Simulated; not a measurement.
**Molecular dynamics, with input and output: GaH5O (part 1 of 4)**

The run: molecular dynamics of GaH5O. Method and program: RKS PBE0/def2-SVP.

It belongs to a series of runs on one base structure; here: dynamics from the highest image of the converged band.

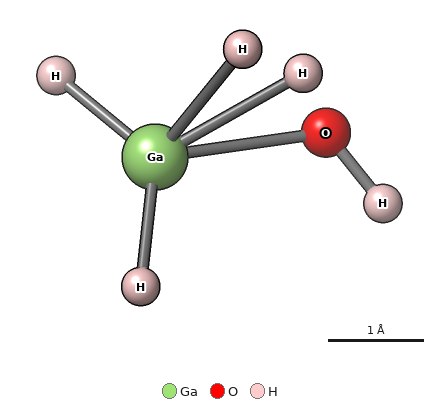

Fig. 1: The starting structure (ball-and-stick view, seen on its broad side). Sticks mark near contacts. Bond lengths as drawn: Ga–H 1.56 to 1.85 Å, Ga–O 1.96 Å and H–O 0.97 Å.

## The input
```yaml
crystal:
  periodic: [false, false, false]
  atoms:
    - { symbol: Ga, position_ang: [0.003342, 0.188533, -0.027276] }
    - { symbol: O, position_ang: [0.023467, -0.043984, 1.918925] }
    - { symbol: H, position_ang: [-0.825818, -0.29131, 2.30563] }
    - { symbol: H, position_ang: [1.411504, -0.077693, -0.632412] }
    - { symbol: H, position_ang: [-1.423434, 0.003116, -0.635333] }
    - { symbol: H, position_ang: [0.044132, 1.863383, 0.749959] }
    - { symbol: H, position_ang: [0.005905, 1.220554, 1.495407] }
basis:
  gaussian: { orbitals: def2-SVP }
hamiltonian:
  xc: pbe0
md:
  timestep: 0.5
  n_steps: 200
  ensemble: nve
  temperature: 100.0
  initial_velocities: maxwell_boltzmann
  seed: 9785
```

Run on 1 thread of Arm Neoverse V1, 24 GiB of memory available, shared host.

Command:
```bash
dft run input.yaml --threads 1 --pin off --max-ram 2048MiB --backend cpu --events-out ev --progress --plain --runs-dir out
```

## The program's output
```
Engine: dft, aarch64-unknown-linux-gnu
Functional definition: PBE0
  parameter a = 0.25
  parameter kappa = 0.804
  parameter beta = 0.06672455060314922
  exchange = (1 - a)*pbe_x(kappa = kappa, mu = beta*pi^2/3) + a*exact_x
  correlation = pbe_c(beta = beta)
755 factors; integrals over basis functions are off by at most 4.1e-4 eV
mean field evaluation 1: about -54483.4985 eV, gradient 4.9e1 eV
mean field evaluation 2: about -54471.4519 eV, gradient 9.3e1 eV
mean field evaluation 4: about -54487.5766 eV, gradient 3.9e0 eV
mean field evaluation 8: about -54487.5917 eV, gradient 6.9e-3 eV
mean field -54487.59165616 eV, -2002.3820603477 hartree, gradient 5.2e-5 eV, S^2 0.000000; 0 other end points of the search recorded, 0 dependent functions left out
the calculation of the forces begins
reference -54487.59168359 eV, -2002.3820613559 hartree; 22, 22 occupied and 49, 49 virtual orbitals, 755 factors
md step     0: t =     0.00 fs  T =   100.0 K  F+E_penalty+E_count = -54487.59165616 eV  E_kin = 0.064630 eV  conserved = -54487.52702616 eV  (21 SCF iters)
these checks for a lower state are left out or cut short: starts, cluster_reference, orbital_swaps, neighbouring_geometries, increment
755 factors; integrals over basis functions are off by at most 4.0e-4 eV
mean field evaluation 16: about -54487.5911 eV, gradient 1.9e-2 eV
mean field -54487.59112843 eV, -2002.3820409539 hartree, gradient 3.2e-5 eV, S^2 0.000000; 0 other end points of the search recorded, 0 dependent functions left out
the calculation of the forces begins
reference -54487.59115586 eV, -2002.3820419621 hartree; 22, 22 occupied and 49, 49 virtual orbitals, 755 factors
md step     1: t =     0.50 fs  T =    99.2 K  F+E_penalty+E_count = -54487.59112843 eV  E_kin = 0.064105 eV  conserved = -54487.52702390 eV  (23 SCF iters)
[... from here on the SCF iterations and repeated set-up lines of each step are left out, up to the last step ...]
md step     2: t =     1.00 fs  T =    96.2 K  F+E_penalty+E_count = -54487.58917230 eV  E_kin = 0.062161 eV  conserved = -54487.52701087 eV  (23 SCF iters)
md step     3: t =     1.50 fs  T =    91.3 K  F+E_penalty+E_count = -54487.58600109 eV  E_kin = 0.059011 eV  conserved = -54487.52699014 eV  (23 SCF iters)
md step     4: t =     2.00 fs  T =    85.1 K  F+E_penalty+E_count = -54487.58195030 eV  E_kin = 0.054985 eV  conserved = -54487.52696565 eV  (23 SCF iters)
md step     5: t =     2.50 fs  T =    78.1 K  F+E_penalty+E_count = -54487.57741256 eV  E_kin = 0.050471 eV  conserved = -54487.52694172 eV  (21 SCF iters)
md step     6: t =     3.00 fs  T =    70.9 K  F+E_penalty+E_count = -54487.57277137 eV  E_kin = 0.045850 eV  conserved = -54487.52692137 eV  (22 SCF iters)
md step     7: t =     3.50 fs  T =    64.1 K  F+E_penalty+E_count = -54487.56835363 eV  E_kin = 0.041448 eV  conserved = -54487.52690606 eV  (21 SCF iters)
md step     8: t =     4.00 fs  T =    58.0 K  F+E_penalty+E_count = -54487.56440643 eV  E_kin = 0.037510 eV  conserved = -54487.52689609 eV  (20 SCF iters)
md step     9: t =     4.50 fs  T =    52.9 K  F+E_penalty+E_count = -54487.56109186 eV  E_kin = 0.034201 eV  conserved = -54487.52689126 eV  (20 SCF iters)
md step    10: t =     5.00 fs  T =    48.9 K  F+E_penalty+E_count = -54487.55848944 eV  E_kin = 0.031598 eV  conserved = -54487.52689143 eV  (20 SCF iters)
md step    11: t =     5.50 fs  T =    46.0 K  F+E_penalty+E_count = -54487.55659778 eV  E_kin = 0.029701 eV  conserved = -54487.52689657 eV  (20 SCF iters)
md step    12: t =     6.00 fs  T =    44.0 K  F+E_penalty+E_count = -54487.55533520 eV  E_kin = 0.028429 eV  conserved = -54487.52690649 eV  (20 SCF iters)
md step    13: t =     6.50 fs  T =    42.7 K  F+E_penalty+E_count = -54487.55454421 eV  E_kin = 0.027624 eV  conserved = -54487.52691985 eV  (20 SCF iters)
md step    14: t =     7.00 fs  T =    41.9 K  F+E_penalty+E_count = -54487.55400942 eV  E_kin = 0.027075 eV  conserved = -54487.52693461 eV  (21 SCF iters)
md step    15: t =     7.50 fs  T =    41.1 K  F+E_penalty+E_count = -54487.55349050 eV  E_kin = 0.026543 eV  conserved = -54487.52694785 eV  (21 SCF iters)
md step    16: t =     8.00 fs  T =    39.9 K  F+E_penalty+E_count = -54487.55276931 eV  E_kin = 0.025813 eV  conserved = -54487.52695650 eV  (21 SCF iters)
md step    17: t =     8.50 fs  T =    38.3 K  F+E_penalty+E_count = -54487.55170005 eV  E_kin = 0.024742 eV  conserved = -54487.52695800 eV  (21 SCF iters)
md step    18: t =     9.00 fs  T =    36.0 K  F+E_penalty+E_count = -54487.55024859 eV  E_kin = 0.023297 eV  conserved = -54487.52695196 eV  (21 SCF iters)
md step    19: t =     9.50 fs  T =    33.4 K  F+E_penalty+E_count = -54487.54850389 eV  E_kin = 0.021564 eV  conserved = -54487.52693949 eV  (22 SCF iters)
md step    20: t =    10.00 fs  T =    30.5 K  F+E_penalty+E_count = -54487.54665830 eV  E_kin = 0.019735 eV  conserved = -54487.52692359 eV  (20 SCF iters)
md step    21: t =    10.50 fs  T =    27.9 K  F+E_penalty+E_count = -54487.54495998 eV  E_kin = 0.018052 eV  conserved = -54487.52690783 eV  (20 SCF iters)
md step    22: t =    11.00 fs  T =    25.9 K  F+E_penalty+E_count = -54487.54365602 eV  E_kin = 0.016761 eV  conserved = -54487.52689514 eV  (20 SCF iters)
md step    23: t =    11.50 fs  T =    24.8 K  F+E_penalty+E_count = -54487.54294704 eV  E_kin = 0.016060 eV  conserved = -54487.52688671 eV  (20 SCF iters)
md step    24: t =    12.00 fs  T =    24.9 K  F+E_penalty+E_count = -54487.54296778 eV  E_kin = 0.016086 eV  conserved = -54487.52688208 eV  (20 SCF iters)
md step    25: t =    12.50 fs  T =    26.2 K  F+E_penalty+E_count = -54487.54379308 eV  E_kin = 0.016913 eV  conserved = -54487.52688002 eV  (20 SCF iters)
md step    26: t =    13.00 fs  T =    28.7 K  F+E_penalty+E_count = -54487.54545582 eV  E_kin = 0.018576 eV  conserved = -54487.52687975 eV  (21 SCF iters)
md step    27: t =    13.50 fs  T =    32.6 K  F+E_penalty+E_count = -54487.54795917 eV  E_kin = 0.021078 eV  conserved = -54487.52688158 eV  (21 SCF iters)
md step    28: t =    14.00 fs  T =    37.7 K  F+E_penalty+E_count = -54487.55127214 eV  E_kin = 0.024385 eV  conserved = -54487.52688690 eV  (21 SCF iters)
md step    29: t =    14.50 fs  T =    44.0 K  F+E_penalty+E_count = -54487.55530905 eV  E_kin = 0.028412 eV  conserved = -54487.52689745 eV  (21 SCF iters)
md step    30: t =    15.00 fs  T =    51.0 K  F+E_penalty+E_count = -54487.55990450 eV  E_kin = 0.032990 eV  conserved = -54487.52691428 eV  (21 SCF iters)
md step    31: t =    15.50 fs  T =    58.6 K  F+E_penalty+E_count = -54487.56479946 eV  E_kin = 0.037863 eV  conserved = -54487.52693693 eV  (23 SCF iters)
md step    32: t =    16.00 fs  T =    66.1 K  F+E_penalty+E_count = -54487.56965157 eV  E_kin = 0.042689 eV  conserved = -54487.52696304 eV  (24 SCF iters)
md step    33: t =    16.50 fs  T =    72.9 K  F+E_penalty+E_count = -54487.57407516 eV  E_kin = 0.047086 eV  conserved = -54487.52698874 eV  (24 SCF iters)
md step    34: t =    17.00 fs  T =    78.4 K  F+E_penalty+E_count = -54487.57770635 eV  E_kin = 0.050698 eV  conserved = -54487.52700881 eV  (23 SCF iters)
md step    35: t =    17.50 fs  T =    82.4 K  F+E_penalty+E_count = -54487.58028465 eV  E_kin = 0.053266 eV  conserved = -54487.52701897 eV  (24 SCF iters)
md step    36: t =    18.00 fs  T =    84.7 K  F+E_penalty+E_count = -54487.58173060 eV  E_kin = 0.054716 eV  conserved = -54487.52701414 eV  (23 SCF iters)
md step    37: t =    18.50 fs  T =    85.4 K  F+E_penalty+E_count = -54487.58221386 eV  E_kin = 0.055222 eV  conserved = -54487.52699164 eV  (23 SCF iters)
md step    38: t =    19.00 fs  T =    85.5 K  F+E_penalty+E_count = -54487.58218838 eV  E_kin = 0.055237 eV  conserved = -54487.52695131 eV  (24 SCF iters)
md step    39: t =    19.50 fs  T =    85.8 K  F+E_penalty+E_count = -54487.58238119 eV  E_kin = 0.055484 eV  conserved = -54487.52689742 eV  (23 SCF iters)
md step    40: t =    20.00 fs  T =    88.0 K  F+E_penalty+E_count = -54487.58371091 eV  E_kin = 0.056870 eV  conserved = -54487.52684059 eV  (22 SCF iters)
md step    41: t =    20.50 fs  T =    93.3 K  F+E_penalty+E_count = -54487.58711859 eV  E_kin = 0.060323 eV  conserved = -54487.52679569 eV  (23 SCF iters)
md step    42: t =    21.00 fs  T =   103.0 K  F+E_penalty+E_count = -54487.59333243 eV  E_kin = 0.066555 eV  conserved = -54487.52677788 eV  (23 SCF iters)
md step    43: t =    21.50 fs  T =   117.3 K  F+E_penalty+E_count = -54487.60263556 eV  E_kin = 0.075840 eV  conserved = -54487.52679539 eV  (23 SCF iters)
md step    44: t =    22.00 fs  T =   136.0 K  F+E_penalty+E_count = -54487.61474625 eV  E_kin = 0.087902 eV  conserved = -54487.52684437 eV  (23 SCF iters)
md step    45: t =    22.50 fs  T =   157.8 K  F+E_penalty+E_count = -54487.62889033 eV  E_kin = 0.101983 eV  conserved = -54487.52690774 eV  (23 SCF iters)
md step    46: t =    23.00 fs  T =   181.2 K  F+E_penalty+E_count = -54487.64406349 eV  E_kin = 0.117100 eV  conserved = -54487.52696343 eV  (23 SCF iters)
md step    47: t =    23.50 fs  T =   204.8 K  F+E_penalty+E_count = -54487.65937582 eV  E_kin = 0.132383 eV  conserved = -54487.52699246 eV  (23 SCF iters)
md step    48: t =    24.00 fs  T =   228.0 K  F+E_penalty+E_count = -54487.67434640 eV  E_kin = 0.147360 eV  conserved = -54487.52698616 eV  (24 SCF iters)
md step    49: t =    24.50 fs  T =   250.8 K  F+E_penalty+E_count = -54487.68904798 eV  E_kin = 0.162102 eV  conserved = -54487.52694643 eV  (23 SCF iters)
md step    50: t =    25.00 fs  T =   274.2 K  F+E_penalty+E_count = -54487.70408046 eV  E_kin = 0.177196 eV  conserved = -54487.52688475 eV  (24 SCF iters)
md step    51: t =    25.50 fs  T =   299.5 K  F+E_penalty+E_count = -54487.72039618 eV  E_kin = 0.193577 eV  conserved = -54487.52681896 eV  (23 SCF iters)
md step    52: t =    26.00 fs  T =   328.4 K  F+E_penalty+E_count = -54487.73902184 eV  E_kin = 0.212251 eV  conserved = -54487.52677075 eV  (23 SCF iters)
md step    53: t =    26.50 fs  T =   362.0 K  F+E_penalty+E_count = -54487.76071963 eV  E_kin = 0.233956 eV  conserved = -54487.52676330 eV  (22 SCF iters)
md step    54: t =    27.00 fs  T =   400.5 K  F+E_penalty+E_count = -54487.78563869 eV  E_kin = 0.258824 eV  conserved = -54487.52681470 eV  (22 SCF iters)
md step    55: t =    27.50 fs  T =   442.7 K  F+E_penalty+E_count = -54487.81305396 eV  E_kin = 0.286125 eV  conserved = -54487.52692884 eV  (22 SCF iters)
md step    56: t =    28.00 fs  T =   486.3 K  F+E_penalty+E_count = -54487.84134611 eV  E_kin = 0.314264 eV  conserved = -54487.52708161 eV  (22 SCF iters)
md step    57: t =    28.50 fs  T =   527.9 K  F+E_penalty+E_count = -54487.86841549 eV  E_kin = 0.341203 eV  conserved = -54487.52721278 eV  (22 SCF iters)
md step    58: t =    29.00 fs  T =   565.3 K  F+E_penalty+E_count = -54487.89261526 eV  E_kin = 0.365374 eV  conserved = -54487.52724173 eV  (22 SCF iters)
md step    59: t =    29.50 fs  T =   598.5 K  F+E_penalty+E_count = -54487.91392281 eV  E_kin = 0.386802 eV  conserved = -54487.52712052 eV  (22 SCF iters)
md step    60: t =    30.00 fs  T =   630.7 K  F+E_penalty+E_count = -54487.93453661 eV  E_kin = 0.407634 eV  conserved = -54487.52690229 eV  (23 SCF iters)
md step    61: t =    30.50 fs  T =   667.2 K  F+E_penalty+E_count = -54487.95795277 eV  E_kin = 0.431208 eV  conserved = -54487.52674475 eV  (22 SCF iters)
md step    62: t =    31.00 fs  T =   711.4 K  F+E_penalty+E_count = -54487.98658091 eV  E_kin = 0.459786 eV  conserved = -54487.52679470 eV  (22 SCF iters)
md step    63: t =    31.50 fs  T =   762.2 K  F+E_penalty+E_count = -54488.01963236 eV  E_kin = 0.492591 eV  conserved = -54487.52704113 eV  (22 SCF iters)
md step    64: t =    32.00 fs  T =   813.9 K  F+E_penalty+E_count = -54488.05331637 eV  E_kin = 0.525997 eV  conserved = -54487.52731904 eV  (23 SCF iters)
md step    65: t =    32.50 fs  T =   860.0 K  F+E_penalty+E_count = -54488.08329882 eV  E_kin = 0.555843 eV  conserved = -54487.52745577 eV  (23 SCF iters)
md step    66: t =    33.00 fs  T =   897.3 K  F+E_penalty+E_count = -54488.10731694 eV  E_kin = 0.579919 eV  conserved = -54487.52739750 eV  (23 SCF iters)
md step    67: t =    33.50 fs  T =   926.6 K  F+E_penalty+E_count = -54488.12609707 eV  E_kin = 0.598890 eV  conserved = -54487.52720707 eV  (23 SCF iters)
md step    68: t =    34.00 fs  T =   952.3 K  F+E_penalty+E_count = -54488.14247383 eV  E_kin = 0.615478 eV  conserved = -54487.52699596 eV  (22 SCF iters)
md step    69: t =    34.50 fs  T =   979.1 K  F+E_penalty+E_count = -54488.15968384 eV  E_kin = 0.632821 eV  conserved = -54487.52686271 eV  (22 SCF iters)
md step    70: t =    35.00 fs  T =  1010.2 K  F+E_penalty+E_count = -54488.17978493 eV  E_kin = 0.652918 eV  conserved = -54487.52686719 eV  (22 SCF iters)
md step    71: t =    35.50 fs  T =  1045.5 K  F+E_penalty+E_count = -54488.20269507 eV  E_kin = 0.675677 eV  conserved = -54487.52701831 eV  (22 SCF iters)
md step    72: t =    36.00 fs  T =  1081.3 K  F+E_penalty+E_count = -54488.22608184 eV  E_kin = 0.698819 eV  conserved = -54487.52726248 eV  (23 SCF iters)
md step    73: t =    36.50 fs  T =  1112.1 K  F+E_penalty+E_count = -54488.24625601 eV  E_kin = 0.718773 eV  conserved = -54487.52748268 eV  (22 SCF iters)
md step    74: t =    37.00 fs  T =  1133.4 K  F+E_penalty+E_count = -54488.26003420 eV  E_kin = 0.732502 eV  conserved = -54487.52753223 eV  (22 SCF iters)
md step    75: t =    37.50 fs  T =  1144.4 K  F+E_penalty+E_count = -54488.26694273 eV  E_kin = 0.739610 eV  conserved = -54487.52733320 eV  (22 SCF iters)
md step    76: t =    38.00 fs  T =  1150.0 K  F+E_penalty+E_count = -54488.27023951 eV  E_kin = 0.743247 eV  conserved = -54487.52699231 eV  (22 SCF iters)
md step    77: t =    38.50 fs  T =  1158.0 K  F+E_penalty+E_count = -54488.27516703 eV  E_kin = 0.748390 eV  conserved = -54487.52677682 eV  (22 SCF iters)
md step    78: t =    39.00 fs  T =  1172.9 K  F+E_penalty+E_count = -54488.28495869 eV  E_kin = 0.758075 eV  conserved = -54487.52688355 eV  (22 SCF iters)
md step    79: t =    39.50 fs  T =  1192.6 K  F+E_penalty+E_count = -54488.29799404 eV  E_kin = 0.770768 eV  conserved = -54487.52722640 eV  (22 SCF iters)
md step    80: t =    40.00 fs  T =  1209.2 K  F+E_penalty+E_count = -54488.30905674 eV  E_kin = 0.781529 eV  conserved = -54487.52752796 eV  (22 SCF iters)
md step    81: t =    40.50 fs  T =  1215.9 K  F+E_penalty+E_count = -54488.31342184 eV  E_kin = 0.785832 eV  conserved = -54487.52758934 eV  (23 SCF iters)
md step    82: t =    41.00 fs  T =  1210.8 K  F+E_penalty+E_count = -54488.30993277 eV  E_kin = 0.782517 eV  conserved = -54487.52741538 eV  (22 SCF iters)
md step    83: t =    41.50 fs  T =  1197.5 K  F+E_penalty+E_count = -54488.30108555 eV  E_kin = 0.773942 eV  conserved = -54487.52714315 eV  (22 SCF iters)
md step    84: t =    42.00 fs  T =  1182.3 K  F+E_penalty+E_count = -54488.29101236 eV  E_kin = 0.764090 eV  conserved = -54487.52692247 eV  (22 SCF iters)
md step    85: t =    42.50 fs  T =  1170.2 K  F+E_penalty+E_count = -54488.28313286 eV  E_kin = 0.756283 eV  conserved = -54487.52685035 eV  (22 SCF iters)
md step    86: t =    43.00 fs  T =  1163.0 K  F+E_penalty+E_count = -54488.27857275 eV  E_kin = 0.751618 eV  conserved = -54487.52695437 eV  (22 SCF iters)
md step    87: t =    43.50 fs  T =  1158.2 K  F+E_penalty+E_count = -54488.27571184 eV  E_kin = 0.748522 eV  conserved = -54487.52719028 eV  (22 SCF iters)
md step    88: t =    44.00 fs  T =  1150.4 K  F+E_penalty+E_count = -54488.27092885 eV  E_kin = 0.743488 eV  conserved = -54487.52744059 eV  (22 SCF iters)
md step    89: t =    44.50 fs  T =  1134.1 K  F+E_penalty+E_count = -54488.26048594 eV  E_kin = 0.732942 eV  conserved = -54487.52754391 eV  (22 SCF iters)
md step    90: t =    45.00 fs  T =  1107.3 K  F+E_penalty+E_count = -54488.24302211 eV  E_kin = 0.715641 eV  conserved = -54487.52738130 eV  (23 SCF iters)
md step    91: t =    45.50 fs  T =  1074.2 K  F+E_penalty+E_count = -54488.22123587 eV  E_kin = 0.694226 eV  conserved = -54487.52701024 eV  (23 SCF iters)
md step    92: t =    46.00 fs  T =  1043.1 K  F+E_penalty+E_count = -54488.20085845 eV  E_kin = 0.674166 eV  conserved = -54487.52669286 eV  (23 SCF iters)
md step    93: t =    46.50 fs  T =  1021.2 K  F+E_penalty+E_count = -54488.18668585 eV  E_kin = 0.659994 eV  conserved = -54487.52669183 eV  (23 SCF iters)
md step    94: t =    47.00 fs  T =  1008.5 K  F+E_penalty+E_count = -54488.17875613 eV  E_kin = 0.651762 eV  conserved = -54487.52699437 eV  (23 SCF iters)
md step    95: t =    47.50 fs  T =   998.3 K  F+E_penalty+E_count = -54488.17253820 eV  E_kin = 0.645213 eV  conserved = -54487.52732548 eV  (23 SCF iters)
md step    96: t =    48.00 fs  T =   983.3 K  F+E_penalty+E_count = -54488.16294665 eV  E_kin = 0.635515 eV  conserved = -54487.52743201 eV  (23 SCF iters)
md step    97: t =    48.50 fs  T =   960.7 K  F+E_penalty+E_count = -54488.14818239 eV  E_kin = 0.620908 eV  conserved = -54487.52727428 eV  (23 SCF iters)
md step    98: t =    49.00 fs  T =   933.8 K  F+E_penalty+E_count = -54488.13049604 eV  E_kin = 0.603514 eV  conserved = -54487.52698253 eV  (22 SCF iters)
md step    99: t =    49.50 fs  T =   909.2 K  F+E_penalty+E_count = -54488.11431385 eV  E_kin = 0.587591 eV  conserved = -54487.52672304 eV  (23 SCF iters)
md step   100: t =    50.00 fs  T =   892.9 K  F+E_penalty+E_count = -54488.10366087 eV  E_kin = 0.577049 eV  conserved = -54487.52661180 eV  (23 SCF iters)
md step   101: t =    50.50 fs  T =   887.5 K  F+E_penalty+E_count = -54488.10027839 eV  E_kin = 0.573588 eV  conserved = -54487.52669026 eV  (23 SCF iters)
md step   102: t =    51.00 fs  T =   891.2 K  F+E_penalty+E_count = -54488.10293590 eV  E_kin = 0.576013 eV  conserved = -54487.52692332 eV  (23 SCF iters)
md step   103: t =    51.50 fs  T =   898.7 K  F+E_penalty+E_count = -54488.10801518 eV  E_kin = 0.580815 eV  conserved = -54487.52720067 eV  (22 SCF iters)
md step   104: t =    52.00 fs  T =   903.5 K  F+E_penalty+E_count = -54488.11129828 eV  E_kin = 0.583939 eV  conserved = -54487.52735926 eV  (22 SCF iters)
md step   105: t =    52.50 fs  T =   902.4 K  F+E_penalty+E_count = -54488.11051075 eV  E_kin = 0.583249 eV  conserved = -54487.52726147 eV  (22 SCF iters)
md step   106: t =    53.00 fs  T =   898.0 K  F+E_penalty+E_count = -54488.10732083 eV  E_kin = 0.580392 eV  conserved = -54487.52692904 eV  (22 SCF iters)
```

Timing: the PBE0/def2-SVP dynamics run behind this (7 atoms in its input) needed 6.3 min on one thread of Arm Neoverse V1. The machine was shared, so the time is rough. The program was a development build.
